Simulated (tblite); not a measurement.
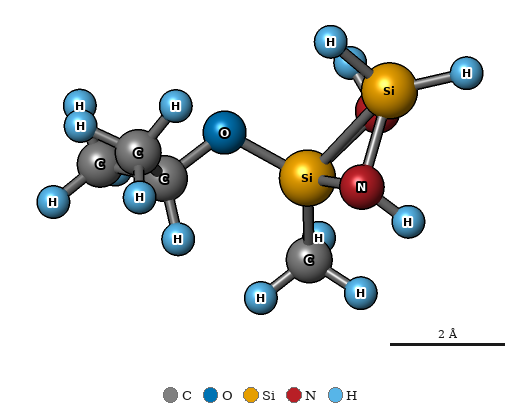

*The starting structure (ball-and-stick view, seen at a tilt).*

Geometry relaxation of C4H14N2OSi2 (part 1 of 4)

- system: C4H14N2OSi2
- method: GFN2-xTB geometry optimisation, gas phase (tblite 0.8.0)

It belongs to a series of runs on one base structure; here: constitutional isomer.

## Input file
```
{"job": {"kind": "relax", "xc": "GFN2-xTB", "basis": "xTB"}, "charge": 0, "multiplicity": 1}
C     -2.027400     0.729700     1.292200
C     -1.483800    -0.140900     0.179700
C     -2.548700    -0.202400    -0.877900
O     -0.380800     0.519200    -0.335600
Si     1.079500    -0.317900    -0.194900
C      1.154000    -2.053200    -0.814800
N      1.938400     0.006200     1.334700
Si     2.480400     1.533000     0.569700
N      2.380700     0.639900    -0.987500
H     -3.028800     1.154300     1.009800
H     -2.069600     0.222400     2.277200
H     -1.369300     1.625900     1.427000
H     -1.271300    -1.129300     0.630100
H     -2.899200     0.843900    -1.043600
H     -2.213300    -0.629600    -1.831100
H     -3.411200    -0.737100    -0.427900
H      2.034200    -2.530200    -0.321700
H      1.404500    -2.014300    -1.913100
H      0.280900    -2.671700    -0.597300
H      2.757500    -0.635800     1.410600
H      3.823400     1.955500     0.940000
H      1.423700     2.545600     0.785000
H      1.941300     1.313900    -1.681800
```

The first line tells a small driver script what to run in tblite; the rest is the geometry in Å.

Machine: 1 CPU thread, shared host.

Command:
```bash
OMP_NUM_THREADS=1 python <driver script> task.json out
```

## The program's output
```
step      E/eV     max force
  0    -792.58924    3.286
  1    -793.01214    1.653
  2    -793.17099    1.145
  3    -793.29845    0.851
  4    -793.39730    0.554
  5    -793.45679    0.576
  6    -793.51532    0.609
  7    -793.56765    0.472
  8    -793.61167    0.420
  9    -793.64875    0.458
 10    -793.68330    0.403
 11    -793.71302    0.387
 12    -793.73420    0.273
 13    -793.74620    0.241
 14    -793.75683    0.260
 15    -793.77046    0.348
 16    -793.78450    0.421
 17    -793.79430    0.320
 18    -793.80459    0.195
 19    -793.81540    0.223
 20    -793.82514    0.260
 21    -793.83820    0.233
 22    -793.85006    0.308
 23    -793.86149    0.353
 24    -793.87361    0.285
 25    -793.88598    0.242
 26    -793.89621    0.204
 27    -793.90412    0.227
 28    -793.90690    0.709
 29    -793.91601    0.231
 30    -793.92154    0.136
 31    -793.92881    0.234
 32    -793.93394    0.206
 33    -793.94126    0.209
 34    -793.94717    0.133
 35    -793.95110    0.154
 36    -793.95401    0.238
 37    -793.95652    0.245
 38    -793.95978    0.117
 39    -793.96457    0.147
 40    -793.96736    0.121
 41    -793.97065    0.119
 42    -793.97260    0.085
 43    -793.97431    0.093
 44    -793.97592    0.099
 45    -793.97791    0.125
 46    -793.98024    0.142
 47    -793.98297    0.119
 48    -793.98602    0.106
 49    -793.98919    0.118
 50    -793.99202    0.096
 51    -793.99429    0.101
 52    -793.99620    0.115
 53    -793.99811    0.125
 54    -794.00022    0.090
 55    -794.00219    0.081
 56    -794.00365    0.069
 57    -794.00481    0.073
 58    -794.00591    0.068
 59    -794.00701    0.077
 60    -794.00817    0.088
 61    -794.00949    0.085
 62    -794.01101    0.103
 63    -794.01269    0.105
 64    -794.01429    0.085
 65    -794.01553    0.138
 66    -794.01630    0.066
 67    -794.01716    0.053
 68    -794.01818    0.065
 69    -794.01888    0.070
 70    -794.01968    0.054
 71    -794.02041    0.053
 72    -794.02085    0.055
 73    -794.02122    0.067
 74    -794.02167    0.060
 75    -794.02211    0.041
 76    -794.02257    0.053
 77    -794.02309    0.061
 78    -794.02373    0.078
 79    -794.02443    0.077
 80    -794.02520    0.061
 81    -794.02596    0.066
 82    -794.02703    0.084
 83    -794.02871    0.131
 84    -794.03132    0.159
 85    -794.03442    0.141
 86    -794.03746    0.129
 87    -794.03983    0.225
 88    -794.03387    0.424
 89    -794.04314    0.144
 90    -794.04483    0.215
 91    -794.04884    0.190
 92    -794.05411    0.228
 93    -794.05775    0.132
 94    -794.06063    0.129
 95    -794.06633    0.339
 96    -794.07155    0.156
 97    -794.07599    0.168
 98    -794.08494    0.243
 99    -794.09134    0.165
100    -794.09633    0.137
101    -794.10119    0.148
102    -794.10639    0.159
103    -794.10910    0.123
104    -794.11105    0.082
105    -794.11260    0.068
106    -794.11434    0.070
107    -794.11543    0.088
108    -794.11665    0.102
109    -794.11774    0.089
110    -794.11889    0.088
111    -794.12000    0.098
112    -794.12112    0.068
113    -794.12224    0.072
114    -794.12327    0.058
115    -794.12406    0.065
116    -794.12464    0.055
117    -794.12506    0.065
118    -794.12574    0.061
119    -794.12667    0.063
120    -794.12790    0.059
121    -794.12866    0.063
122    -794.12955    0.056
123    -794.13033    0.060
124    -794.13100    0.057
125    -794.13152    0.049
126    -794.13210    0.052
127    -794.13275    0.064
128    -794.13338    0.053
129    -794.13389    0.054
130    -794.13431    0.046
131    -794.13470    0.040
132    -794.13508    0.040
133    -794.13545    0.039
134    -794.13580    0.044
135    -794.13611    0.040
136    -794.13643    0.040
137    -794.13673    0.031
138    -794.13700    0.035
139    -794.13723    0.036
140    -794.13740    0.028
141    -794.13754    0.024
142    -794.13764    0.019
143    -794.13771    0.022
144    -794.13779    0.028
145    -794.13789    0.029
146    -794.13803    0.026
147    -794.13820    0.024
148    -794.13835    0.023
149    -794.13846    0.021
150    -794.13854    0.017
151    -794.13861    0.014
152    -794.13867    0.017
153    -794.13873    0.022
154    -794.13878    0.024
155    -794.13886    0.020
156    -794.13897    0.025
157    -794.13908    0.031
158    -794.13919    0.028
159    -794.13929    0.024
160    -794.13940    0.023
161    -794.13955    0.027
162    -794.13971    0.033
163    -794.13986    0.028
164    -794.14001    0.026
165    -794.14021    0.028
166    -794.14048    0.029
167    -794.14081    0.034
168    -794.14121    0.041
169    -794.14176    0.050
170    -794.14254    0.056
171    -794.14304    0.106
172    -794.14256    0.149
173    -794.14421    0.094
174    -794.14454    0.066
175    -794.14488    0.035
176    -794.14525    0.028
177    -794.14541    0.027
178    -794.14568    0.033
179    -794.14587    0.032
180    -794.14612    0.036
181    -794.14634    0.040
182    -794.14660    0.038
183    -794.14690    0.031
184    -794.14729    0.035
185    -794.14762    0.049
186    -794.14813    0.060
187    -794.14855    0.046
188    -794.14875    0.079
189    -794.14912    0.038
190    -794.14936    0.026
191    -794.14960    0.031
192    -794.14981    0.035
193    -794.14999    0.030
194    -794.15013    0.027
195    -794.15025    0.030
196    -794.15036    0.022
197    -794.15046    0.025
198    -794.15052    0.015
199    -794.15057    0.014
200    -794.15062    0.017
201    -794.15067    0.020
202    -794.15072    0.019
203    -794.15077    0.018
204    -794.15083    0.018
205    -794.15091    0.021
206    -794.15101    0.022
207    -794.15110    0.022
208    -794.15120    0.021
209    -794.15129    0.023
210    -794.15139    0.021
211    -794.15151    0.025
212    -794.15167    0.028
213    -794.15186    0.033
214    -794.15205    0.029
215    -794.15222    0.029
216    -794.15237    0.031
217    -794.15250    0.029
218    -794.15265    0.032
219    -794.15280    0.023
220    -794.15293    0.031
221    -794.15306    0.028
222    -794.15321    0.030
223    -794.15339    0.026
224    -794.15358    0.031
225    -794.15377    0.033
226    -794.15394    0.056
227    -794.15410    0.045
228    -794.15426    0.052
229    -794.15410    0.179
230    -794.15454    0.028
231    -794.15462    0.019
232    -794.15476    0.021
233    -794.15489    0.030
234    -794.15496    0.018
235    -794.15508    0.020
236    -794.15515    0.021
237    -794.15523    0.026
238    -794.15535    0.020
239    -794.15544    0.028
240    -794.15556    0.025
241    -794.15571    0.024
242    -794.15581    0.022
243    -794.15595    0.029
244    -794.15607    0.021
245    -794.15619    0.035
246    -794.15631    0.032
247    -794.15654    0.038
248    -794.15689    0.041
249    -794.15725    0.035
250    -794.15757    0.040
251    -794.15780    0.055
252    -794.15817    0.041
253    -794.15862    0.038
254    -794.15902    0.031
255    -794.15932    0.036
256    -794.15954    0.035
257    -794.15977    0.022
258    -794.15987    0.050
259    -794.15995    0.040
260    -794.16005    0.016
261    -794.16012    0.023
262    -794.16021    0.031
263    -794.16030    0.030
264    -794.16038    0.024
265    -794.16046    0.017
266    -794.16053    0.018
267    -794.16060    0.024
268    -794.16065    0.014
269    -794.16069    0.012
270    -794.16071    0.010
271    -794.16073    0.010
272    -794.16075    0.012
273    -794.16077    0.005
```

## Trajectory as extended XYZ (Å, eV, eV/Å), 35 of the 274 frames kept, from step=0 to step=273
```
23
Properties=species:S:1:pos:R:3:forces:R:3 step=0 energy=-792.58924
C    -2.0274    0.7297    1.2922   -0.5820   1.5180   1.2980
C    -1.4838   -0.1409    0.1797   -0.7810   0.1630   0.7310
C    -2.5487   -0.2024   -0.8779   -1.2580   0.2160  -0.2600
O    -0.3808    0.5192   -0.3356    2.5950  -1.4230  -0.1040
Si    1.0795   -0.3179   -0.1949   -0.2010   1.3970  -0.1140
C     1.1540   -2.0532   -0.8148    1.0570  -1.1110  -0.6960
N     1.9384    0.0062    1.3347    0.5670  -0.3250   0.0010
Si    2.4804    1.5330    0.5697    0.3100  -0.3910  -0.0420
N     2.3807    0.6399   -0.9875   -2.1280   2.4610  -0.4580
H    -3.0288    1.1543    1.0098    0.7970  -0.5370   0.6000
H    -2.0696    0.2224    2.2772   -0.1610   0.2820  -0.6770
H    -1.3693    1.6259    1.4270   -0.3830  -0.7970  -0.1120
H    -1.2713   -1.1293    0.6301    0.2200   0.1950  -0.6020
H    -2.8992    0.8439   -1.0436    0.3470  -0.7490  -0.2810
H    -2.2133   -0.6296   -1.8311   -0.1850  -0.0210   0.4530
H    -3.4112   -0.7371   -0.4279    0.4510   0.0250  -0.6860
H     2.0342   -2.5302   -0.3217   -0.7370   0.1640  -0.4680
H     1.4045   -2.0143   -1.9131   -0.5600  -0.3340   1.1520
H     0.2809   -2.6717   -0.5973    0.2490   0.2400  -0.3430
H     2.7575   -0.6358    1.4106   -1.0780   0.6810   0.2250
H     3.8234    1.9555    0.9400   -0.1050  -0.0920  -0.1150
H     1.4237    2.5456    0.7850    0.3890  -0.2480   0.0080
H     1.9413    1.3139   -1.6818    1.1760  -1.3140   0.4900
23
Properties=species:S:1:pos:R:3:forces:R:3 step=8 energy=-793.61167
C    -2.0240    0.7847    1.3523   -0.1030   0.0350   0.1440
C    -1.5300   -0.1270    0.2105   -0.2180   0.1090   0.1640
C    -2.5917   -0.1861   -0.8857   -0.0240  -0.0940  -0.1020
O    -0.3249    0.3698   -0.3181    0.0370  -0.0840  -0.0170
Si    1.1414   -0.3141   -0.2284    0.0190   0.0500  -0.2720
C     1.2253   -2.1073   -0.8310   -0.0270   0.1060  -0.0650
N     1.9439    0.0430    1.3079    0.1450   0.1200  -0.3750
Si    2.5161    1.5665    0.6089    0.0200   0.0380  -0.3420
N     2.1725    0.8944   -0.9766    0.0690  -0.1180   0.1920
H    -3.0294    1.1605    1.1331    0.2840   0.0000   0.0070
H    -2.0898    0.2452    2.2976    0.1820   0.0680  -0.0960
H    -1.3444    1.6367    1.4687   -0.1770  -0.3260  -0.0480
H    -1.3216   -1.1400    0.5757   -0.2400   0.0160   0.0900
H    -2.9135    0.8225   -1.1563    0.0650  -0.2230   0.0310
H    -2.1978   -0.6756   -1.7716    0.0820   0.0020  -0.0510
H    -3.4400   -0.7704   -0.5305   -0.0220   0.1640  -0.0180
H     2.0481   -2.6459   -0.3593   -0.2550   0.0280  -0.2170
H     1.3597   -2.1131   -1.9114    0.1090  -0.0980   0.1660
H     0.2888   -2.6280   -0.6315    0.2060   0.0660   0.0880
H     2.6596   -0.6185    1.5769   -0.2020   0.1610   0.2180
H     3.8986    1.9327    0.9108   -0.1810  -0.1290  -0.1310
H     1.4883    2.5676    0.8701    0.1640   0.1200   0.2840
H     2.0597    1.3291   -1.8830    0.0670  -0.0090   0.3500
23
Properties=species:S:1:pos:R:3:forces:R:3 step=16 energy=-793.78450
C    -2.0211    0.7738    1.3787    0.0200   0.0160   0.0210
C    -1.5827   -0.1567    0.2279   -0.1280   0.0020   0.1490
C    -2.6059   -0.2093   -0.9068   -0.0090   0.0010  -0.0440
O    -0.3498    0.2691   -0.2976   -0.0210   0.1300  -0.1250
Si    1.1573   -0.3196   -0.2967    0.0110   0.0410  -0.0760
C     1.2403   -2.1175   -0.8761    0.0210   0.0010   0.0050
N     1.9590    0.0931    1.1974   -0.2650   0.2120   0.0140
Si    2.5299    1.6147    0.5681    0.1490  -0.0900  -0.1030
N     2.1421    0.9568   -0.9946   -0.0390  -0.0410   0.1930
H    -3.0174    1.1887    1.1946    0.2640  -0.1050   0.0450
H    -2.0323    0.2324    2.3283   -0.0170   0.1470  -0.1930
H    -1.3032    1.5930    1.4627   -0.1560  -0.1460  -0.0520
H    -1.4642   -1.1695    0.6249    0.0490  -0.1470   0.0020
H    -2.8877    0.7900   -1.2325    0.0500  -0.0160   0.0780
H    -2.1563   -0.7225   -1.7521   -0.0330  -0.0660  -0.0510
H    -3.4959   -0.7535   -0.5937    0.0520   0.0860   0.0070
H     2.0379   -2.6826   -0.4040   -0.0300   0.0850  -0.0260
H     1.3738   -2.1941   -1.9514   -0.0640   0.0190   0.0930
H     0.2978   -2.5903   -0.6111    0.0680  -0.0370  -0.1030
H     2.4807   -0.5068    1.7922    0.1010  -0.2580   0.3170
H     3.9343    1.8820    0.8053    0.1320   0.0020  -0.0920
H     1.6390    2.6579    1.0599    0.0000   0.1150  -0.0030
H     2.1198    1.3980   -1.8943   -0.1520   0.0490  -0.0560
23
Properties=species:S:1:pos:R:3:forces:R:3 step=24 energy=-793.87361
C    -1.9976    0.7353    1.3626   -0.0320   0.1030   0.0620
C    -1.5921   -0.2151    0.2206   -0.1570   0.0890   0.1490
C    -2.6083   -0.2388   -0.9134   -0.1060   0.0530  -0.0260
O    -0.3878    0.2363   -0.3395    0.0260   0.1030  -0.0450
Si    1.1319   -0.2955   -0.2734    0.0160  -0.0970  -0.0720
C     1.2349   -2.0830   -0.8877    0.0630  -0.1830  -0.0110
N     1.8915    0.1467    1.2424    0.2120  -0.1420   0.1260
Si    2.5982    1.6005    0.5848    0.0710   0.0260  -0.1060
N     2.1192    0.9697   -0.9652   -0.0740   0.0030   0.0640
H    -2.9839    1.1701    1.1929    0.1020  -0.1190   0.0030
H    -1.9978    0.2359    2.3327    0.0170   0.0370  -0.1860
H    -1.2713    1.5480    1.3950   -0.0750  -0.0980   0.0240
H    -1.4707   -1.2284    0.6198    0.1080  -0.0730  -0.0440
H    -2.8058    0.7835   -1.2223   -0.0330   0.0120  -0.0930
H    -2.1838   -0.7801   -1.7563   -0.0780  -0.0220   0.0180
H    -3.5395   -0.7074   -0.6085    0.0010  -0.0220   0.0330
H     2.0494   -2.6197   -0.4193    0.0760  -0.0530   0.0180
H     1.3588   -2.1829   -1.9609    0.0780   0.2360   0.0020
H     0.3166   -2.6115   -0.6498   -0.0380   0.0770   0.1290
H     2.2694   -0.4474    1.9646   -0.1560   0.1680  -0.1520
H     4.0363    1.8347    0.6390   -0.0220  -0.1390   0.0110
H     1.8293    2.7270    1.1117    0.0180   0.0530  -0.0050
H     1.9982    1.4488   -1.8409   -0.0180  -0.0130   0.1010
23
Properties=species:S:1:pos:R:3:forces:R:3 step=32 energy=-793.93394
C    -1.9855    0.7107    1.3486   -0.0740   0.1030   0.1370
C    -1.6040   -0.2363    0.2028   -0.1020   0.0960   0.1020
C    -2.6363   -0.2454   -0.9178   -0.0530  -0.0310  -0.0590
O    -0.4069    0.2235   -0.3630    0.0280   0.0310  -0.1030
Si    1.1159   -0.2936   -0.2540    0.0870   0.0270  -0.0240
C     1.2649   -2.0744   -0.8686   -0.0050  -0.0520  -0.0370
N     1.9278    0.1477    1.2215    0.0950  -0.0120   0.1820
Si    2.6468    1.5958    0.5820    0.0590   0.0050  -0.0720
N     2.0627    0.9969   -0.9383    0.0660   0.0430  -0.0350
H    -2.9738    1.1381    1.2017   -0.0200  -0.0260  -0.0400
H    -1.9697    0.2192    2.3169    0.0320  -0.0850  -0.0260
H    -1.2608    1.5224    1.3717   -0.0440  -0.0320  -0.0110
H    -1.4602   -1.2548    0.5872   -0.0290  -0.0130  -0.0380
H    -2.7934    0.7713   -1.2693   -0.0190  -0.0190   0.0080
H    -2.2453   -0.8347   -1.7408   -0.0130  -0.0490  -0.1020
H    -3.5823   -0.6734   -0.6012   -0.0220   0.0180   0.1070
H     2.0876   -2.6338   -0.4390    0.0070   0.0840   0.0140
H     1.3781   -2.0914   -1.9469    0.0270  -0.0040  -0.0100
H     0.3435   -2.5996   -0.6357    0.0090  -0.0390   0.0150
H     2.0744   -0.3454    2.0830   -0.0090   0.0660  -0.0140
H     4.1018    1.7115    0.5417   -0.0470  -0.0910   0.0680
H     1.9923    2.7829    1.1440    0.0440  -0.0460  -0.0270
H     1.9176    1.4898   -1.7978   -0.0180   0.0250  -0.0340
```

Cost: the GFN2-xTB geometry optimisation behind this (23 atoms in its input) took 5.3 s (wall time) on one thread of Arm Neoverse N1, with a peak memory of 0.18 GiB. The machine was shared with other jobs, which can slow a run.
